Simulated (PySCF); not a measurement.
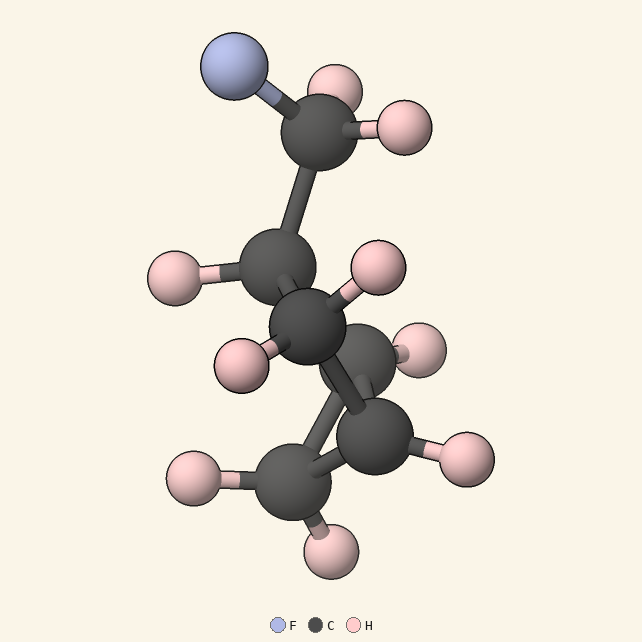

Geometry: a distorted geometry made from a computed GFN2-xTB structure, not a minimum. Level of theory: ωB97X-D/def2-SVPD, gas phase (PySCF 2.14.0). Excitations: vertical, linear response.

Predict the main results.

The species is C6H9F (`FC[C@@H]1C[C@H]2C[C@@H]12`).
- dipole moment: 1.88 D
- HOMO energy (Kohn–Sham orbital): −9.28 eV
- LUMO energy (Kohn–Sham orbital): 2.49 eV
- HOMO–LUMO gap: 11.77 eV
- mean static polarisability: 67.1 bohr³
- lowest vertical singlet excitation: 7.58 eV
- its oscillator strength: 0.004
- brightest of the 5 lowest singlets: 7.94 eV
- its oscillator strength: 0.05

The TDDFT wB97X-D/def2-SVPD run behind this (16 atoms in its input) needed 41 s of wall time on one thread (processor not recorded).
